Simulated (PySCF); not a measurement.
**NMR shielding calculation of C7H9F**

- system: C7H9F
- method: GIAO PBE0/pcSseg-1 NMR shielding, non-relativistic, gas phase (PySCF 2.14.0)

The geometry comes from this level: GFN2-xTB. Figures and captions count atoms from 1; the log counts them from 0 in places.

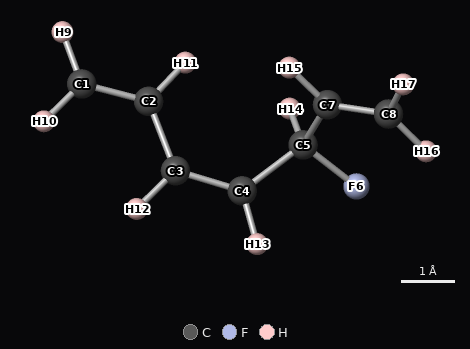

Figure 1. The structure as given in the input (ball-and-stick view, seen at a tilt; atoms are numbered from 1 in the order of the input). Bond lengths as drawn: C–C 1.32 to 1.51 Å, C–F 1.38 Å and C–H 1.08 to 1.10 Å.

Summary

```csv
quantity,value
outcome,converged
total energy,−371.460123 hartree
HOMO,−6.89 eV
LUMO,−1.14 eV
dipole moment,1.81 D
"isotropic shielding, C",42.8 to 92.9 ppm
"isotropic shielding, F",398.3 ppm
"isotropic shielding, H",25.0 to 26.2 ppm
hardware,"1 CPU thread, shared host"
wall time,30 s
peak memory,0.86 GiB
```

Input
```
{"job": {"kind": "nmr", "xc": "PBE0", "basis": "pcSseg-1"}, "charge": 0, "multiplicity": 1}
C     -3.061762     0.835708     0.303875
C     -1.854716     0.453650    -0.101396
C     -1.258662    -0.807170     0.280678
C     -0.033598    -1.225866    -0.036803
C      0.986596    -0.454368    -0.824140
F      1.880936    -1.343167    -1.389498
C      1.703854     0.514631     0.078450
C      2.979056     0.427455     0.402145
H     -3.492469     1.776742     0.008767
H     -3.659759     0.216908     0.952362
H     -1.276411     1.100040    -0.746927
H     -1.887115    -1.453125     0.879837
H      0.324073    -2.186091     0.306291
H      0.528898     0.080595    -1.668656
H      1.063869     1.291756     0.471750
H      3.607354    -0.354473     0.010329
H      3.442859     1.138805     1.063026
```

The first line tells a small driver script what to run in PySCF; the rest is the geometry in Å.

Launched with:
```bash
OMP_NUM_THREADS=1 python <driver script> task.json out
```

Output
```
coarse grid: 14272 points
cycle   1  E = -371.3361277825  dE =  9.943e-01  |g| = 5.656e-01  |ddm| = 3.688e+00
cycle   2  E = -371.3045913292  dE =  3.154e-02  |g| = 7.378e-01  |ddm| = 1.041e+00
cycle   3  E = -371.4002190903  dE = -9.563e-02  |g| = 1.206e-01  |ddm| = 6.430e-01
cycle   4  E = -371.4033170221  dE = -3.098e-03  |g| = 4.210e-02  |ddm| = 1.328e-01
cycle   5  E = -371.4037157874  dE = -3.988e-04  |g| = 1.702e-02  |ddm| = 4.467e-02
cycle   6  E = -371.4037824930  dE = -6.671e-05  |g| = 2.823e-03  |ddm| = 1.586e-02
cycle   7  E = -371.4037842111  dE = -1.718e-06  |g| = 1.014e-03  |ddm| = 3.246e-03
final grid: 138408 points
cycle   8  E = -371.4601051626  dE = -4.699e-05  |g| = 8.328e-03  |ddm| = 3.644e-02
cycle   9  E = -371.4601003367  dE =  4.826e-06  |g| = 1.000e-02  |ddm| = 1.556e-02
cycle  10  E = -371.4601221314  dE = -2.179e-05  |g| = 1.768e-03  |ddm| = 8.890e-03
cycle  11  E = -371.4601227325  dE = -6.012e-07  |g| = 2.884e-04  |ddm| = 1.576e-03
cycle  12  E = -371.4601227461  dE = -1.359e-08  |g| = 1.775e-04  |ddm| = 3.586e-04
cycle  13  E = -371.4601227539  dE = -7.747e-09  |g| = 2.897e-05  |ddm| = 1.708e-04
cycle  14  E = -371.4601227540  dE = -1.550e-10  |g| = 1.561e-05  |ddm| = 3.563e-05
```

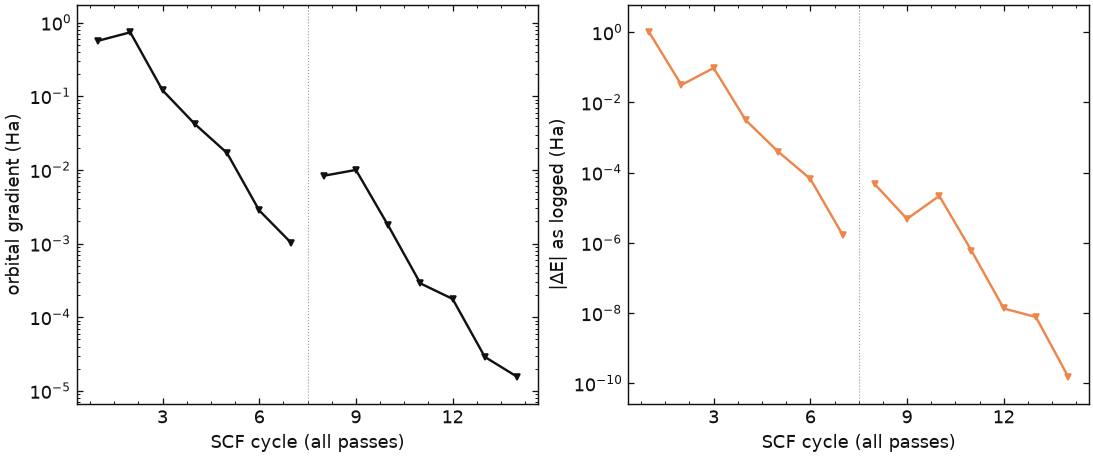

Figure 2. Convergence of the self-consistent field: orbital gradient and size of the energy change against the SCF cycle. The dotted line marks the change from a coarse to the final integration grid. The first 7 cycles use a coarse grid, the final grid takes over at cycle 8, and the field converges after 14 cycles in all.

```
converged SCF energy = -371.4601227540

GIAO shielding tensors (ppm)
atom      isotropic    diamagn.    paramagn.     s11        s22        s33       span
  0 C       59.903     252.057    -192.155    -47.409     66.227    160.889    208.298
  1 C       47.582     256.725    -209.143    -71.338     49.287    164.796    236.134
  2 C       51.425     255.046    -203.621    -49.895     57.083    147.086    196.981
  3 C       46.286     255.767    -209.482    -54.420     60.549    132.727    187.147
  4 C       92.940     245.449    -152.509     67.611     78.779    132.430     64.819
  5 F      398.262     471.954     -73.692    365.599    398.866    430.322     64.723
  6 C       42.827     259.768    -216.941    -75.211     61.461    142.230    217.440
  7 C       68.473     251.284    -182.811    -44.999     70.618    179.801    224.801
  8 H       26.147      29.053      -2.905     23.476     25.360     29.606      6.131
  9 H       26.136      30.162      -4.026     23.031     25.615     29.762      6.731
 10 H       25.003      33.815      -8.812     21.416     23.512     30.080      8.665
 11 H       25.538      32.546      -7.009     23.744     23.988     28.880      5.137
 12 H       25.779      32.244      -6.465     23.833     24.431     29.072      5.239
 13 H       25.510      30.785      -5.276     22.103     24.898     29.528      7.425
 14 H       25.773      33.481      -7.708     23.293     24.494     29.532      6.239
 15 H       25.894      30.405      -4.512     22.833     24.479     30.369      7.537
 16 H       26.200      29.102      -2.901     23.435     25.451     29.716      6.281
```

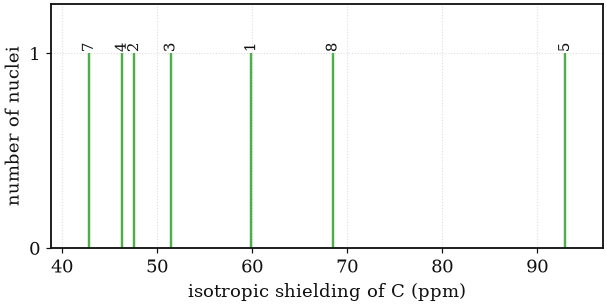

Figure 3. Isotropic shieldings of the carbon nuclei in this fixed geometry, labelled by atom number; shielding grows to the right, so chemical shift grows to the left. The least shielded is C7 (42.8 ppm), the most shielded C5 (92.9 ppm).

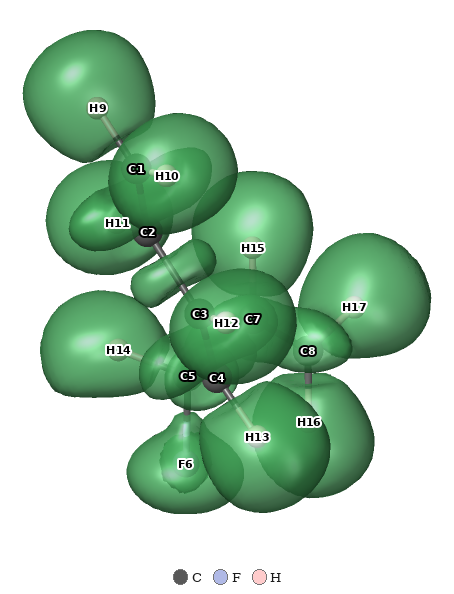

Figure 4. Isosurface of the ELF at 0.75 (green), seen at an oblique angle. Core shells and regions of very low density are left out. Values along the shortest contacts: C–C (1.32 Å): the ELF peaks at about 0.90 between the atoms (a double or triple bond).

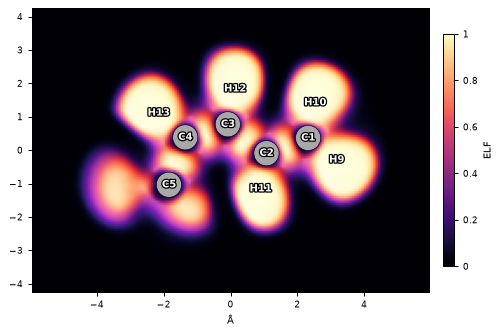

Figure 5. Electron localisation function on the plane of atoms C2, C3 and H12. Grey discs, where drawn, cover atomic cores. The section cuts through C and H sites. C–C (1.33 Å): the ELF peaks at about 0.95 between the atoms (a double or triple bond). C–H (1.08 Å): the ELF climbs to about 1 towards the hydrogen, as it does in any bond to H; a covalent bond by its length. C–C (1.50 Å): the ELF peaks at about 0.95 between the atoms, which marks a shared electron pair.

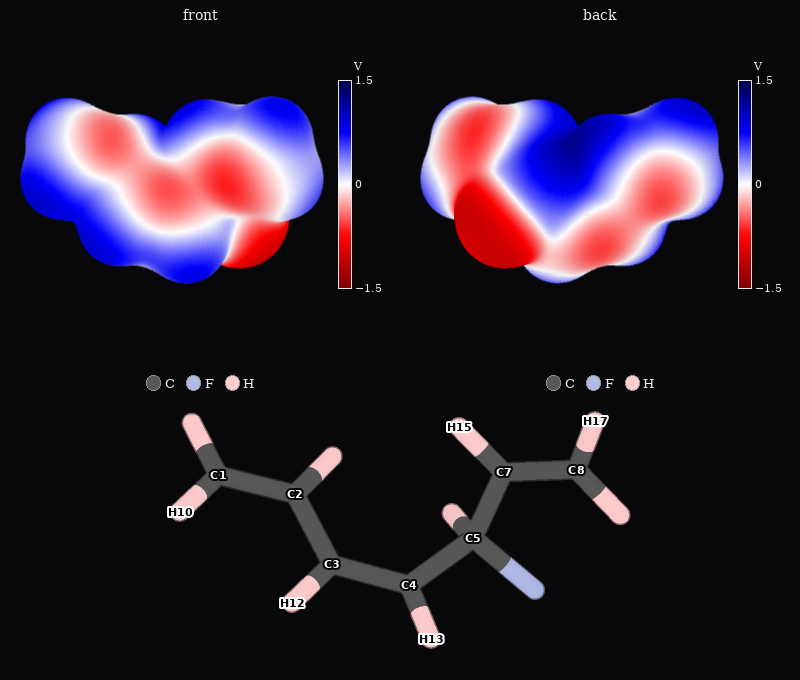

Figure 6. The electrostatic potential painted on the density surface at 0.002 e/bohr³, seen face on and from behind; the colour scale runs from red (negative) to blue (positive). The bare structure is drawn below in the same view. Its dipole moment is 1.81 D.

Hardware used: one thread of Arm Neoverse V1. The machine was shared with other jobs.
